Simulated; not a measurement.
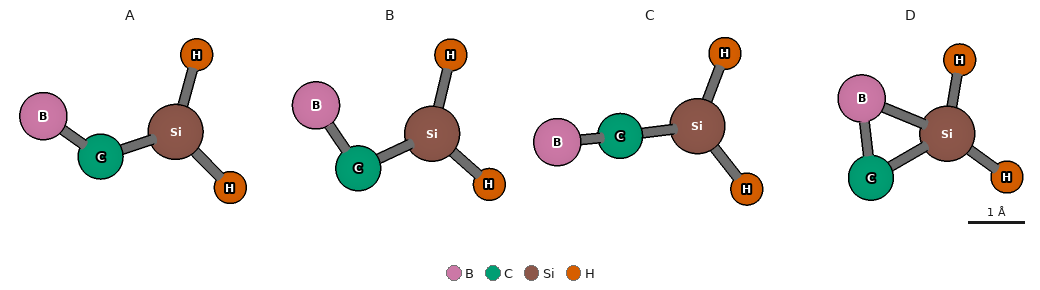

4 geometries from one relaxation of CH₂BSi (multiplicity 2), in shuffled order. The picture is a ball-and-stick view, seen at a tilt.

These are results of UKS PBE-D4/def2-SVP, not measurements. (force threshold 0.03 eV/Å; at most 250 steps)

Put them in the order of the run, from the start to the converged end.

Answer. D, B, A, C. They are steps 0, 4, 9, 15, at +15.3 kcal/mol, +2.44 kcal/mol, +1.56 kcal/mol relative to the last. After 14 accepted moves (15 points after the start) the energy has fallen by 15.3 kcal/mol. The largest force component goes from 2.2 to 0.0051 eV/Å. The line search rejected the trial step at point 12 of the run, counted from 0. The atom that moves furthest after the best rigid fit is the B atom (1.25 Å). By element the largest moves are B 1.25 Å, C 0.77 Å, H 0.57 Å, Si 0.32 Å. Some distances before and after: B–Si 1.919 → 3.075 Å, H–Si 1.420 → 1.502 Å, B–C 1.449 → 1.376 Å, C–Si 1.770 → 1.700 Å. Bonds break: B–Si (1.92 → 3.08 Å). Bond angles that change, for instance: B–C–Si 72.4° → 178.8°, C–Si–H 132.9° → 124.3°, H–Si–H 103.5° → 111.3°. The run took 9.5 s on 2 threads of Intel Xeon 6975P-C (shared host).
